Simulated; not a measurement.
## AcP: 6 runs along one coordinate

System: AcP (F-43m, 2 atoms in the cell).
Method: DFT PBEsol, scalar-relativistic, plane waves, PAW, no spin polarisation.

The 6 runs differ only in the geometry, by an even scaling of the cell at fixed fractional positions. The structure was built on a prototype by a generator; it need not be a known phase.

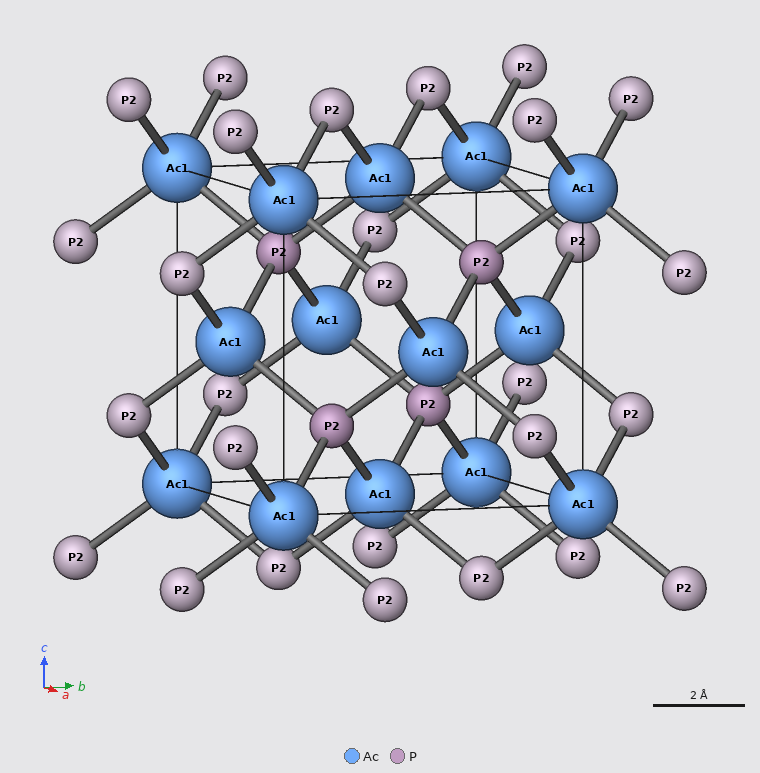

Figure 1. The structure of run 4 (ball-and-stick view of the cell 4 times as large as that of the calculation, set on its symmetry axes, seen slightly off an axis; neighbours outside the cell are drawn fainter; atoms are numbered from 1 in the order of the input).

## Input of run 4
```yaml
crystal:
  lattice:
    - [0.0, 3.5279175445, 3.5279175445]
    - [3.5279175445, 0.0, 3.5279175445]
    - [3.5279175445, 3.5279175445, 0.0]
  atoms:
    - { symbol: Ac, position: [0.0, 0.0, 0.0] }
    - { symbol: P, position: [0.25, 0.25, 0.25] }
basis:
  ecutwfc: 600
  ecutrho_ratio: 5
kpoints:
  mp_grid: { grid: [4, 4, 4] }
hamiltonian:
  xc: pbesol
scf:
  occupations: { method: gaussian, width: 0.05 }
output:
  forces: true
  stress: true
  eigenvalues: true
```

Command:
```bash
dft run input.yaml --threads 4 --pin off --max-ram 8192MiB --backend cpu --events-out ev --progress --plain --runs-dir out
```

Lattice vectors (Å) and fractional positions of run 4:
```
   0.000000    3.527918    3.527918
   3.527918    0.000000    3.527918
   3.527918    3.527918    0.000000
Ac  0.000000  0.000000  0.000000
P   0.250000  0.250000  0.250000
```

Run 3 differs from it as follows:
```diff
-    - [0.0, 3.5279175445, 3.5279175445]
-    - [3.5279175445, 0.0, 3.5279175445]
-    - [3.5279175445, 3.5279175445, 0.0]
+    - [0.0, 3.4681107781, 3.4681107781]
+    - [3.4681107781, 0.0, 3.4681107781]
+    - [3.4681107781, 3.4681107781, 0.0]
```

## Results, with one run withheld

```csv
run,volume per atom (Å³),"free energy per atom, from the lowest run given (meV)",pressure (GPa),gap on the mesh (eV)
1,39.012,0.00,−0.02,1.19
2,39.628,1.38,−0.69,1.19
3,41.714,?,?,?
4,43.909,71.34,−4.24,1.12
5,46.220,142.14,−5.51,1.08
6,48.269,218.37,−6.37,1.03
```

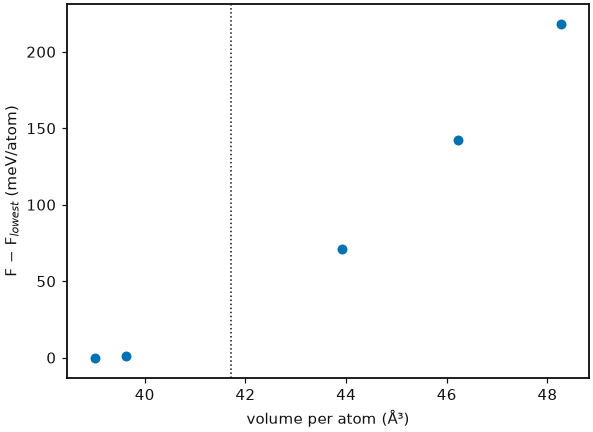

Figure 2. Free energy per atom of the runs given; the dotted line marks run 3.

What should run 3 give?

A cubic polynomial in V^(−2/3) (the Birch–Murnaghan form), fitted to the 5 runs given, misses them by at most 0.01 meV per atom. With x = V^(−2/3) − 0.08128 Å⁻², it reads F = 52.533 − 18597 x + 1.6574e+06 x² − 1.9796e+06 x³ (meV per atom). At run 3 it gives 23.66 meV per atom, and the run itself gives 23.65. The slope of the fit gives a pressure −dF/dV of −2.65 GPa there, and the run prints −2.65 GPa. The fit has no minimum inside this range. The gap on the mesh goes, without turning, from 1.19 eV in run 1 to 1.03 eV in run 6; run 3 has 1.16 eV. These are gaps of this functional on this mesh, which can miss the band edges; they aren't the measured gap.

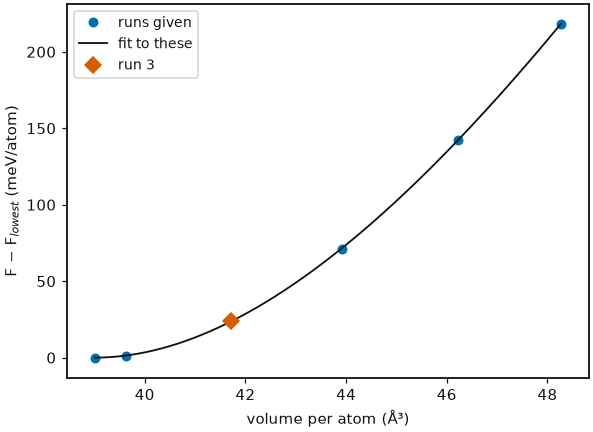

Figure 3. The fit and the withheld run.

## Output, shortened to warnings, some set-up lines, iterations and results (run 3)
```
Basis set: ecut = 600 eV, 2733 PW (Γ), exchange–correlation on 90×90×90 points (8 copies of the dense FFT grid, shifted against one another)
Symmetry: 24 space group operations
k-points: 8 of 64 (time reversal used)
Initial density: superposition of atomic densities (chi_scale 0.1, normalization cell, long waves kept (reshape's long-wave potential 0.00 eV rms))
[...]
SCF iter   1: F=—  HF=-16600.744296 eV  |F-HF|=—  |Δ(HF+E_count)|=         —  Δρ=2.73e-2  dr2=1.59e0  ethr=3.10e-3  ⟨swp⟩=12.0  Hψ=1039  notcnv=0
SCF iter   2: F=—  HF=-16600.357711 eV  |F-HF|=—  |Δ(HF+E_count)|=   3.87e-1  Δρ=1.44e-2  dr2=2.33e-1  ethr=3.10e-3  ⟨swp⟩=3.0  Hψ=291  notcnv=0
SCF iter   3: F=—  HF=-16600.307918 eV  |F-HF|=—  |Δ(HF+E_count)|=   4.98e-2  Δρ=5.70e-3  dr2=4.02e-2  ethr=8.95e-4  ⟨swp⟩=4.0  Hψ=240  notcnv=0
SCF iter   4: F=—  HF=-16600.306305 eV  |F-HF|=—  |Δ(HF+E_count)|=   1.61e-3  Δρ=2.41e-3  dr2=7.91e-3  ethr=1.55e-4  ⟨swp⟩=2.5  Hψ=228  notcnv=0
SCF iter   5: F=—  HF=-16600.306122 eV  |F-HF|=—  |Δ(HF+E_count)|=   1.82e-4  Δρ=5.49e-4  dr2=4.27e-4  ethr=3.04e-5  ⟨swp⟩=2.0  Hψ=155  notcnv=0
SCF iter   6: F=—  HF=-16600.306187 eV  |F-HF|=—  |Δ(HF+E_count)|=   6.47e-5  Δρ=7.70e-5  dr2=5.54e-6  ethr=1.64e-6  ⟨swp⟩=2.4  Hψ=194  notcnv=0
SCF iter   7: F=—  HF=-16600.306269 eV  |F-HF|=—  |Δ(HF+E_count)|=   8.19e-5  Δρ=8.83e-6  dr2=1.01e-7  ethr=2.13e-8  ⟨swp⟩=2.2  Hψ=194  notcnv=0
SCF iter   8: F=-16600.306269 eV  HF=-16600.306269 eV  |F-HF|=2.18e-10  |Δ(HF+E_count)|=   2.50e-8  Δρ=1.29e-6  dr2=9.39e-10  ethr=3.85e-10  ⟨swp⟩=10.1  Hψ=868  notcnv=0
SCF 1 converged in 8 iterations: F = -16600.306269 eV  dr2 = 9.39e-10
SCF converged after 8 iterations
Free energy (F): -16600.306269 eV
Harris-Foulkes:  -16600.306269 eV  (|F-HF|=2.18e-10)
Internal energy: -16600.306269 eV  (E = F + TS)
E sigma→0 (E₀):  -16600.306269 eV
Fermi energy:    7.084538 eV
--- Per-component energies (eV) ---
  E_band       = -743.830979
  E_kinetic    = 464.100516
  E_local      = -4118.926861  (includes V_loc(G=0)·N_el)
  E_nonlocal   = 668.118883
  E_hartree    = 1485.187935
  E_xc         = -673.334261
  E_vxc        = -282.539067  (∫ρ·V_xc dr)
  E_paw        = -12033.188398  (= ΣΔE_a)
  E_vpaw       = -444.960214  (= ΣTr[D̂ρ^β])
  E_aug_tail   = 0.000707  (compensation charges beyond the density's cutoff)
  E_ewald      = -2392.548696
  E_core_change = 0.283905  (= ΣΔE_core)
  E_smearing   = -0.000000  (= −TS)
  E_closure    = 0.000000  (closes the sum)
  Σ components = -16600.306269   (vs F -16600.306269, Δ=0.00e0)
--- Forces (eV/Å), atoms counted from 1 ---
  atom   1  Ac     0.00000000    -0.00000000     0.00000000
  atom   2  P     -0.00000000     0.00000000     0.00000000
  max |Σ_I F_I| component: 2.08e-17 eV/Å
--- Stress (GPa, compression-positive) ---
       -2.648237       0.000000      -0.000000
        0.000000      -2.648237       0.000000
       -0.000000       0.000000      -2.648237
  P = ⅓ Tr σ = -2.6482 GPa (-26.482 kbar)
```

Notes: Spin–orbit coupling is left out, which matters for Ac.

Run times: 6 timed runs behind this (PBEsol single point; inputs of 2 atoms) needed 1 to 1.3 s of wall time each (median 1.1 s), on 4 threads of Arm Neoverse V1. The hosts were shared, and the program was a development build.
